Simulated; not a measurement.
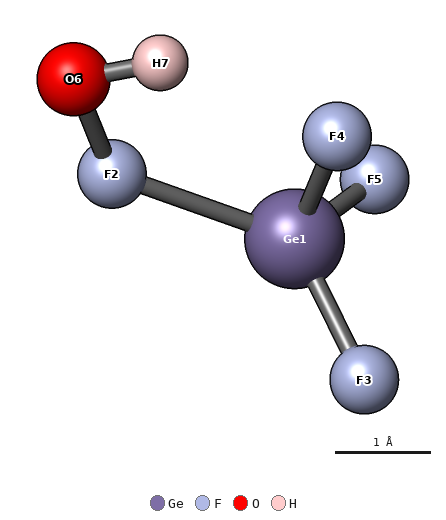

*The starting structure (ball-and-stick view, seen at a tilt; atoms are numbered from 1 in the order of the input). Sticks mark near contacts.*

Bond lengths as drawn: F–Ge 1.72 to 2.13 Å, F–O 1.53 Å and H–O 0.97 Å.

# Molecular dynamics, with input and output: GeHOF4 (part 1 of 3)

The run: molecular dynamics of GeHOF4, multiplicity 2. Method and program: UKS BHLYP-D4/def2-SVP.

It belongs to a series of runs on one base structure; here: dynamics from the highest image of the converged band. Figures and captions count atoms from 1; the log counts them from 0 in places.

**Input file**
```yaml
crystal:
  periodic: [false, false, false]
  atoms:
    - { symbol: Ge, position_ang: [0.208017, -0.387656, 0.092508] }
    - { symbol: F, position_ang: [-0.006928, -1.074357, 2.095881] }
    - { symbol: F, position_ang: [1.675953, 0.09017, -0.657146] }
    - { symbol: F, position_ang: [-0.340983, 1.065749, 0.858523] }
    - { symbol: F, position_ang: [-0.962706, -0.655555, -1.132755] }
    - { symbol: O, position_ang: [-0.474719, -0.343791, 3.352244] }
    - { symbol: H, position_ang: [-0.611434, 0.504343, 2.899646] }
magnetization:
  spin_polarized: true
  initial_magnetization: 1
basis:
  gaussian: { orbitals: def2-SVP }
hamiltonian:
  xc: { name: BHLYP }
  dispersion: d4
md:
  timestep: 0.5
  n_steps: 200
  ensemble: nve
  temperature: 300.0
  initial_velocities: maxwell_boltzmann
  seed: 11135
```

Run on 4 threads of AMD EPYC (Zen 5), 32 GiB of memory available, shared host.

Run as:
```bash
dft run input.yaml --threads 4 --pin off --max-ram 5120MiB --backend cpu --events-out ev --progress --plain --runs-dir out
```

**Log**
```
Engine: dft, x86_64-unknown-linux-gnu
Functional definition: BHLYP
  parameter a = 0.5
  exchange = (1 - a)*b88_x + a*exact_x
  correlation = lyp_c
1087 factors; integrals over basis functions are off by at most 5.9e-4 eV
mean field evaluation 1: about -69416.6714 eV, gradient 4.2e1 eV
mean field evaluation 2: about -69412.4401 eV, gradient 5.7e1 eV
mean field evaluation 4: about -69423.4715 eV, gradient 4.2e0 eV
mean field evaluation 8: about -69423.6620 eV, gradient 3.7e-1 eV
mean field evaluation 16: about -69423.6649 eV, gradient 4.1e-3 eV
mean field evaluation 32: about -69423.6295 eV, gradient 1.0e0 eV
mean field -69423.66489749 eV, -2551.2726279327 hartree, gradient 1.3e-5 eV, S^2 0.803147; 2 other end points of the search recorded, 0 dependent functions left out
the calculation of the forces begins
reference -69423.66503316 eV, -2551.2726329185 hartree; 39, 38 occupied and 68, 69 virtual orbitals, 1087 factors
md step     0: t =     0.00 fs  T =   300.0 K  F+E_penalty+E_count = -69423.81219277 eV  E_kin = 0.193890 eV  conserved = -69423.61830277 eV  (98 SCF iters)
these checks for a lower state are left out or cut short: starts, cluster_reference, orbital_swaps, neighbouring_geometries, increment
1087 factors; integrals over basis functions are off by at most 5.9e-4 eV
mean field -69423.66374170 eV, -2551.2725854580 hartree, gradient 2.6e-5 eV, S^2 0.801519; 0 other end points of the search recorded, 0 dependent functions left out
the calculation of the forces begins
reference -69423.66387740 eV, -2551.2725904450 hartree; 39, 38 occupied and 68, 69 virtual orbitals, 1087 factors
md step     1: t =     0.50 fs  T =   298.4 K  F+E_penalty+E_count = -69423.81111176 eV  E_kin = 0.192824 eV  conserved = -69423.61828752 eV  (48 SCF iters)
[... from here on the SCF iterations and repeated set-up lines of each step are left out, up to the last step ...]
md step     2: t =     1.00 fs  T =   294.0 K  F+E_penalty+E_count = -69423.80824074 eV  E_kin = 0.189991 eV  conserved = -69423.61824947 eV  (49 SCF iters)
md step     3: t =     1.50 fs  T =   287.7 K  F+E_penalty+E_count = -69423.80416664 eV  E_kin = 0.185960 eV  conserved = -69423.61820703 eV  (49 SCF iters)
md step     4: t =     2.00 fs  T =   280.6 K  F+E_penalty+E_count = -69423.79954541 eV  E_kin = 0.181364 eV  conserved = -69423.61818093 eV  (47 SCF iters)
md step     5: t =     2.50 fs  T =   273.3 K  F+E_penalty+E_count = -69423.79478759 eV  E_kin = 0.176606 eV  conserved = -69423.61818144 eV  (46 SCF iters)
md step     6: t =     3.00 fs  T =   265.7 K  F+E_penalty+E_count = -69423.78989977 eV  E_kin = 0.171697 eV  conserved = -69423.61820238 eV  (46 SCF iters)
md step     7: t =     3.50 fs  T =   257.4 K  F+E_penalty+E_count = -69423.78457652 eV  E_kin = 0.166351 eV  conserved = -69423.61822542 eV  (47 SCF iters)
md step     8: t =     4.00 fs  T =   247.9 K  F+E_penalty+E_count = -69423.77847742 eV  E_kin = 0.160246 eV  conserved = -69423.61823190 eV  (46 SCF iters)
md step     9: t =     4.50 fs  T =   237.2 K  F+E_penalty+E_count = -69423.77151237 eV  E_kin = 0.153299 eV  conserved = -69423.61821340 eV  (47 SCF iters)
md step    10: t =     5.00 fs  T =   225.6 K  F+E_penalty+E_count = -69423.76397386 eV  E_kin = 0.145799 eV  conserved = -69423.61817493 eV  (47 SCF iters)
md step    11: t =     5.50 fs  T =   214.0 K  F+E_penalty+E_count = -69423.75646396 eV  E_kin = 0.138333 eV  conserved = -69423.61813077 eV  (46 SCF iters)
md step    12: t =     6.00 fs  T =   203.6 K  F+E_penalty+E_count = -69423.74967493 eV  E_kin = 0.131578 eV  conserved = -69423.61809709 eV  (44 SCF iters)
md step    13: t =     6.50 fs  T =   195.0 K  F+E_penalty+E_count = -69423.74413706 eV  E_kin = 0.126052 eV  conserved = -69423.61808522 eV  (42 SCF iters)
md step    14: t =     7.00 fs  T =   188.7 K  F+E_penalty+E_count = -69423.74004056 eV  E_kin = 0.121943 eV  conserved = -69423.61809763 eV  (44 SCF iters)
md step    15: t =     7.50 fs  T =   184.2 K  F+E_penalty+E_count = -69423.73719690 eV  E_kin = 0.119070 eV  conserved = -69423.61812713 eV  (45 SCF iters)
md step    16: t =     8.00 fs  T =   181.0 K  F+E_penalty+E_count = -69423.73515230 eV  E_kin = 0.116993 eV  conserved = -69423.61815944 eV  (44 SCF iters)
md step    17: t =     8.50 fs  T =   178.3 K  F+E_penalty+E_count = -69423.73341189 eV  E_kin = 0.115233 eV  conserved = -69423.61817873 eV  (44 SCF iters)
md step    18: t =     9.00 fs  T =   175.6 K  F+E_penalty+E_count = -69423.73168462 eV  E_kin = 0.113509 eV  conserved = -69423.61817515 eV  (42 SCF iters)
md step    19: t =     9.50 fs  T =   173.1 K  F+E_penalty+E_count = -69423.73003249 eV  E_kin = 0.111881 eV  conserved = -69423.61815103 eV  (42 SCF iters)
md step    20: t =    10.00 fs  T =   171.3 K  F+E_penalty+E_count = -69423.72883142 eV  E_kin = 0.110710 eV  conserved = -69423.61812115 eV  (43 SCF iters)
md step    21: t =    10.50 fs  T =   170.9 K  F+E_penalty+E_count = -69423.72854156 eV  E_kin = 0.110436 eV  conserved = -69423.61810555 eV  (42 SCF iters)
md step    22: t =    11.00 fs  T =   172.2 K  F+E_penalty+E_count = -69423.72940360 eV  E_kin = 0.111287 eV  conserved = -69423.61811701 eV  (43 SCF iters)
md step    23: t =    11.50 fs  T =   175.0 K  F+E_penalty+E_count = -69423.73124683 eV  E_kin = 0.113094 eV  conserved = -69423.61815246 eV  (41 SCF iters)
md step    24: t =    12.00 fs  T =   178.5 K  F+E_penalty+E_count = -69423.73353740 eV  E_kin = 0.115343 eV  conserved = -69423.61819423 eV  (41 SCF iters)
md step    25: t =    12.50 fs  T =   181.7 K  F+E_penalty+E_count = -69423.73564320 eV  E_kin = 0.117422 eV  conserved = -69423.61822152 eV  (41 SCF iters)
md step    26: t =    13.00 fs  T =   184.0 K  F+E_penalty+E_count = -69423.73715245 eV  E_kin = 0.118931 eV  conserved = -69423.61822191 eV  (40 SCF iters)
md step    27: t =    13.50 fs  T =   185.5 K  F+E_penalty+E_count = -69423.73806796 eV  E_kin = 0.119871 eV  conserved = -69423.61819653 eV  (41 SCF iters)
md step    28: t =    14.00 fs  T =   186.7 K  F+E_penalty+E_count = -69423.73879168 eV  E_kin = 0.120634 eV  conserved = -69423.61815790 eV  (41 SCF iters)
md step    29: t =    14.50 fs  T =   188.5 K  F+E_penalty+E_count = -69423.73993297 eV  E_kin = 0.121810 eV  conserved = -69423.61812266 eV  (41 SCF iters)
md step    30: t =    15.00 fs  T =   191.8 K  F+E_penalty+E_count = -69423.74204847 eV  E_kin = 0.123944 eV  conserved = -69423.61810466 eV  (41 SCF iters)
md step    31: t =    15.50 fs  T =   197.0 K  F+E_penalty+E_count = -69423.74542547 eV  E_kin = 0.127316 eV  conserved = -69423.61810987 eV  (42 SCF iters)
md step    32: t =    16.00 fs  T =   204.0 K  F+E_penalty+E_count = -69423.74998709 eV  E_kin = 0.131852 eV  conserved = -69423.61813488 eV  (41 SCF iters)
md step    33: t =    16.50 fs  T =   212.3 K  F+E_penalty+E_count = -69423.75534665 eV  E_kin = 0.137178 eV  conserved = -69423.61816821 eV  (41 SCF iters)
md step    34: t =    17.00 fs  T =   220.9 K  F+E_penalty+E_count = -69423.76098937 eV  E_kin = 0.142795 eV  conserved = -69423.61819452 eV  (41 SCF iters)
md step    35: t =    17.50 fs  T =   229.5 K  F+E_penalty+E_count = -69423.76651273 eV  E_kin = 0.148312 eV  conserved = -69423.61820112 eV  (41 SCF iters)
md step    36: t =    18.00 fs  T =   237.7 K  F+E_penalty+E_count = -69423.77182138 eV  E_kin = 0.153636 eV  conserved = -69423.61818492 eV  (41 SCF iters)
md step    37: t =    18.50 fs  T =   246.0 K  F+E_penalty+E_count = -69423.77717016 eV  E_kin = 0.159014 eV  conserved = -69423.61815591 eV  (41 SCF iters)
md step    38: t =    19.00 fs  T =   255.1 K  F+E_penalty+E_count = -69423.78300503 eV  E_kin = 0.164871 eV  conserved = -69423.61813371 eV  (42 SCF iters)
md step    39: t =    19.50 fs  T =   265.4 K  F+E_penalty+E_count = -69423.78966107 eV  E_kin = 0.171524 eV  conserved = -69423.61813677 eV  (41 SCF iters)
md step    40: t =    20.00 fs  T =   276.8 K  F+E_penalty+E_count = -69423.79708169 eV  E_kin = 0.178911 eV  conserved = -69423.61817075 eV  (41 SCF iters)
md step    41: t =    20.50 fs  T =   288.6 K  F+E_penalty+E_count = -69423.80473458 eV  E_kin = 0.186511 eV  conserved = -69423.61822406 eV  (41 SCF iters)
md step    42: t =    21.00 fs  T =   299.4 K  F+E_penalty+E_count = -69423.81178879 eV  E_kin = 0.193514 eV  conserved = -69423.61827469 eV  (40 SCF iters)
md step    43: t =    21.50 fs  T =   308.1 K  F+E_penalty+E_count = -69423.81745296 eV  E_kin = 0.199151 eV  conserved = -69423.61830233 eV  (40 SCF iters)
md step    44: t =    22.00 fs  T =   314.1 K  F+E_penalty+E_count = -69423.82128741 eV  E_kin = 0.202989 eV  conserved = -69423.61829884 eV  (64 SCF iters)
md step    45: t =    22.50 fs  T =   317.3 K  F+E_penalty+E_count = -69423.82333539 eV  E_kin = 0.205066 eV  conserved = -69423.61826987 eV  (41 SCF iters)
md step    46: t =    23.00 fs  T =   318.4 K  F+E_penalty+E_count = -69423.82403892 eV  E_kin = 0.205809 eV  conserved = -69423.61822996 eV  (41 SCF iters)
md step    47: t =    23.50 fs  T =   318.4 K  F+E_penalty+E_count = -69423.82401020 eV  E_kin = 0.205814 eV  conserved = -69423.61819639 eV  (41 SCF iters)
md step    48: t =    24.00 fs  T =   318.1 K  F+E_penalty+E_count = -69423.82376952 eV  E_kin = 0.205589 eV  conserved = -69423.61818084 eV  (41 SCF iters)
md step    49: t =    24.50 fs  T =   317.8 K  F+E_penalty+E_count = -69423.82355953 eV  E_kin = 0.205373 eV  conserved = -69423.61818620 eV  (40 SCF iters)
md step    50: t =    25.00 fs  T =   317.3 K  F+E_penalty+E_count = -69423.82329622 eV  E_kin = 0.205090 eV  conserved = -69423.61820623 eV  (41 SCF iters)
md step    51: t =    25.50 fs  T =   316.3 K  F+E_penalty+E_count = -69423.82267061 eV  E_kin = 0.204444 eV  conserved = -69423.61822699 eV  (39 SCF iters)
md step    52: t =    26.00 fs  T =   314.3 K  F+E_penalty+E_count = -69423.82136755 eV  E_kin = 0.203135 eV  conserved = -69423.61823236 eV  (39 SCF iters)
md step    53: t =    26.50 fs  T =   311.2 K  F+E_penalty+E_count = -69423.81931548 eV  E_kin = 0.201104 eV  conserved = -69423.61821172 eV  (40 SCF iters)
md step    54: t =    27.00 fs  T =   307.4 K  F+E_penalty+E_count = -69423.81684855 eV  E_kin = 0.198682 eV  conserved = -69423.61816661 eV  (40 SCF iters)
md step    55: t =    27.50 fs  T =   304.1 K  F+E_penalty+E_count = -69423.81467484 eV  E_kin = 0.196562 eV  conserved = -69423.61811261 eV  (40 SCF iters)
md step    56: t =    28.00 fs  T =   302.6 K  F+E_penalty+E_count = -69423.81362688 eV  E_kin = 0.195552 eV  conserved = -69423.61807445 eV  (40 SCF iters)
md step    57: t =    28.50 fs  T =   303.6 K  F+E_penalty+E_count = -69423.81429293 eV  E_kin = 0.196223 eV  conserved = -69423.61807021 eV  (39 SCF iters)
md step    58: t =    29.00 fs  T =   307.3 K  F+E_penalty+E_count = -69423.81673748 eV  E_kin = 0.198636 eV  conserved = -69423.61810167 eV  (40 SCF iters)
md step    59: t =    29.50 fs  T =   313.0 K  F+E_penalty+E_count = -69423.82047600 eV  E_kin = 0.202323 eV  conserved = -69423.61815271 eV  (40 SCF iters)
md step    60: t =    30.00 fs  T =   319.5 K  F+E_penalty+E_count = -69423.82472318 eV  E_kin = 0.206524 eV  conserved = -69423.61819895 eV  (40 SCF iters)
md step    61: t =    30.50 fs  T =   325.8 K  F+E_penalty+E_count = -69423.82876552 eV  E_kin = 0.210544 eV  conserved = -69423.61822185 eV  (39 SCF iters)
md step    62: t =    31.00 fs  T =   331.2 K  F+E_penalty+E_count = -69423.83225046 eV  E_kin = 0.214034 eV  conserved = -69423.61821666 eV  (39 SCF iters)
md step    63: t =    31.50 fs  T =   335.9 K  F+E_penalty+E_count = -69423.83526456 eV  E_kin = 0.217073 eV  conserved = -69423.61819197 eV  (39 SCF iters)
md step    64: t =    32.00 fs  T =   340.5 K  F+E_penalty+E_count = -69423.83820261 eV  E_kin = 0.220040 eV  conserved = -69423.61816280 eV  (40 SCF iters)
md step    65: t =    32.50 fs  T =   345.6 K  F+E_penalty+E_count = -69423.84152660 eV  E_kin = 0.223382 eV  conserved = -69423.61814508 eV  (40 SCF iters)
md step    66: t =    33.00 fs  T =   351.8 K  F+E_penalty+E_count = -69423.84552511 eV  E_kin = 0.227378 eV  conserved = -69423.61814709 eV  (41 SCF iters)
md step    67: t =    33.50 fs  T =   359.0 K  F+E_penalty+E_count = -69423.85017252 eV  E_kin = 0.232004 eV  conserved = -69423.61816902 eV  (39 SCF iters)
md step    68: t =    34.00 fs  T =   366.6 K  F+E_penalty+E_count = -69423.85512287 eV  E_kin = 0.236920 eV  conserved = -69423.61820272 eV  (41 SCF iters)
md step    69: t =    34.50 fs  T =   373.8 K  F+E_penalty+E_count = -69423.85983863 eV  E_kin = 0.241604 eV  conserved = -69423.61823429 eV  (41 SCF iters)
md step    70: t =    35.00 fs  T =   380.0 K  F+E_penalty+E_count = -69423.86381150 eV  E_kin = 0.245563 eV  conserved = -69423.61824879 eV  (40 SCF iters)
md step    71: t =    35.50 fs  T =   384.6 K  F+E_penalty+E_count = -69423.86679838 eV  E_kin = 0.248562 eV  conserved = -69423.61823635 eV  (40 SCF iters)
md step    72: t =    36.00 fs  T =   388.0 K  F+E_penalty+E_count = -69423.86897583 eV  E_kin = 0.250778 eV  conserved = -69423.61819767 eV  (40 SCF iters)
md step    73: t =    36.50 fs  T =   391.1 K  F+E_penalty+E_count = -69423.87092973 eV  E_kin = 0.252784 eV  conserved = -69423.61814541 eV  (40 SCF iters)
md step    74: t =    37.00 fs  T =   395.1 K  F+E_penalty+E_count = -69423.87346033 eV  E_kin = 0.255360 eV  conserved = -69423.61809987 eV  (41 SCF iters)
md step    75: t =    37.50 fs  T =   401.0 K  F+E_penalty+E_count = -69423.87727530 eV  E_kin = 0.259198 eV  conserved = -69423.61807742 eV  (40 SCF iters)
md step    76: t =    38.00 fs  T =   409.5 K  F+E_penalty+E_count = -69423.88272715 eV  E_kin = 0.264643 eV  conserved = -69423.61808409 eV  (65 SCF iters)
md step    77: t =    38.50 fs  T =   420.3 K  F+E_penalty+E_count = -69423.88972360 eV  E_kin = 0.271612 eV  conserved = -69423.61811130 eV  (40 SCF iters)
md step    78: t =    39.00 fs  T =   432.8 K  F+E_penalty+E_count = -69423.89785400 eV  E_kin = 0.279712 eV  conserved = -69423.61814248 eV  (41 SCF iters)
md step    79: t =    39.50 fs  T =   446.4 K  F+E_penalty+E_count = -69423.90663979 eV  E_kin = 0.288477 eV  conserved = -69423.61816270 eV  (41 SCF iters)
md step    80: t =    40.00 fs  T =   460.5 K  F+E_penalty+E_count = -69423.91576352 eV  E_kin = 0.297598 eV  conserved = -69423.61816596 eV  (42 SCF iters)
md step    81: t =    40.50 fs  T =   475.0 K  F+E_penalty+E_count = -69423.92516626 eV  E_kin = 0.307010 eV  conserved = -69423.61815630 eV  (41 SCF iters)
md step    82: t =    41.00 fs  T =   490.2 K  F+E_penalty+E_count = -69423.93499088 eV  E_kin = 0.316847 eV  conserved = -69423.61814391 eV  (42 SCF iters)
md step    83: t =    41.50 fs  T =   506.4 K  F+E_penalty+E_count = -69423.94542452 eV  E_kin = 0.327284 eV  conserved = -69423.61814006 eV  (42 SCF iters)
md step    84: t =    42.00 fs  T =   523.5 K  F+E_penalty+E_count = -69423.95652226 eV  E_kin = 0.338370 eV  conserved = -69423.61815241 eV  (42 SCF iters)
md step    85: t =    42.50 fs  T =   541.4 K  F+E_penalty+E_count = -69423.96808630 eV  E_kin = 0.349904 eV  conserved = -69423.61818216 eV  (43 SCF iters)
md step    86: t =    43.00 fs  T =   559.2 K  F+E_penalty+E_count = -69423.97964702 eV  E_kin = 0.361424 eV  conserved = -69423.61822341 eV  (41 SCF iters)
md step    87: t =    43.50 fs  T =   576.0 K  F+E_penalty+E_count = -69423.99055803 eV  E_kin = 0.372294 eV  conserved = -69423.61826436 eV  (42 SCF iters)
md step    88: t =    44.00 fs  T =   590.9 K  F+E_penalty+E_count = -69424.00018209 eV  E_kin = 0.381891 eV  conserved = -69423.61829116 eV  (42 SCF iters)
md step    89: t =    44.50 fs  T =   603.1 K  F+E_penalty+E_count = -69424.00810683 eV  E_kin = 0.389813 eV  conserved = -69423.61829351 eV  (42 SCF iters)
md step    90: t =    45.00 fs  T =   612.8 K  F+E_penalty+E_count = -69424.01430201 eV  E_kin = 0.396032 eV  conserved = -69423.61827036 eV  (42 SCF iters)
md step    91: t =    45.50 fs  T =   620.3 K  F+E_penalty+E_count = -69424.01913271 eV  E_kin = 0.400901 eV  conserved = -69423.61823213 eV  (42 SCF iters)
md step    92: t =    46.00 fs  T =   626.6 K  F+E_penalty+E_count = -69424.02319676 eV  E_kin = 0.405000 eV  conserved = -69423.61819634 eV  (41 SCF iters)
md step    93: t =    46.50 fs  T =   632.6 K  F+E_penalty+E_count = -69424.02705105 eV  E_kin = 0.408872 eV  conserved = -69423.61817922 eV  (41 SCF iters)
md step    94: t =    47.00 fs  T =   638.7 K  F+E_penalty+E_count = -69424.03096541 eV  E_kin = 0.412780 eV  conserved = -69423.61818586 eV  (42 SCF iters)
md step    95: t =    47.50 fs  T =   644.7 K  F+E_penalty+E_count = -69424.03484514 eV  E_kin = 0.416637 eV  conserved = -69423.61820766 eV  (41 SCF iters)
md step    96: t =    48.00 fs  T =   650.1 K  F+E_penalty+E_count = -69424.03836063 eV  E_kin = 0.420132 eV  conserved = -69423.61822833 eV  (42 SCF iters)
md step    97: t =    48.50 fs  T =   654.4 K  F+E_penalty+E_count = -69424.04119600 eV  E_kin = 0.422962 eV  conserved = -69423.61823385 eV  (42 SCF iters)
md step    98: t =    49.00 fs  T =   657.7 K  F+E_penalty+E_count = -69424.04326623 eV  E_kin = 0.425046 eV  conserved = -69423.61822025 eV  (42 SCF iters)
md step    99: t =    49.50 fs  T =   660.1 K  F+E_penalty+E_count = -69424.04478743 eV  E_kin = 0.426595 eV  conserved = -69423.61819275 eV  (42 SCF iters)
md step   100: t =    50.00 fs  T =   662.3 K  F+E_penalty+E_count = -69424.04618750 eV  E_kin = 0.428023 eV  conserved = -69423.61816442 eV  (41 SCF iters)
md step   101: t =    50.50 fs  T =   665.0 K  F+E_penalty+E_count = -69424.04790989 eV  E_kin = 0.429762 eV  conserved = -69423.61814799 eV  (41 SCF iters)
md step   102: t =    51.00 fs  T =   668.5 K  F+E_penalty+E_count = -69424.05021215 eV  E_kin = 0.432061 eV  conserved = -69423.61815162 eV  (39 SCF iters)
md step   103: t =    51.50 fs  T =   672.8 K  F+E_penalty+E_count = -69424.05303733 eV  E_kin = 0.434862 eV  conserved = -69423.61817565 eV  (40 SCF iters)
md step   104: t =    52.00 fs  T =   677.4 K  F+E_penalty+E_count = -69424.05600662 eV  E_kin = 0.437794 eV  conserved = -69423.61821267 eV  (40 SCF iters, 3 dispersion substeps)
md step   105: t =    52.50 fs  T =   681.2 K  F+E_penalty+E_count = -69424.05853594 eV  E_kin = 0.440286 eV  conserved = -69423.61824964 eV  (41 SCF iters, 3 dispersion substeps)
md step   106: t =    53.00 fs  T =   683.5 K  F+E_penalty+E_count = -69424.06003893 eV  E_kin = 0.441766 eV  conserved = -69423.61827298 eV  (40 SCF iters, 3 dispersion substeps)
md step   107: t =    53.50 fs  T =   683.7 K  F+E_penalty+E_count = -69424.06013881 eV  E_kin = 0.441864 eV  conserved = -69423.61827434 eV  (39 SCF iters, 3 dispersion substeps)
md step   108: t =    54.00 fs  T =   681.6 K  F+E_penalty+E_count = -69424.05879701 eV  E_kin = 0.440542 eV  conserved = -69423.61825541 eV  (62 SCF iters, 3 dispersion substeps)
md step   109: t =    54.50 fs  T =   677.8 K  F+E_penalty+E_count = -69424.05628841 eV  E_kin = 0.438061 eV  conserved = -69423.61822758 eV  (38 SCF iters, 3 dispersion substeps)
```

Run time: the BHLYP-D4/def2-SVP dynamics run behind this (7 atoms in its input) took 3.5 min of wall time on 4 threads of AMD EPYC 9R45 (Zen 5). The machine was shared, so the time is rough. The program was a development build.
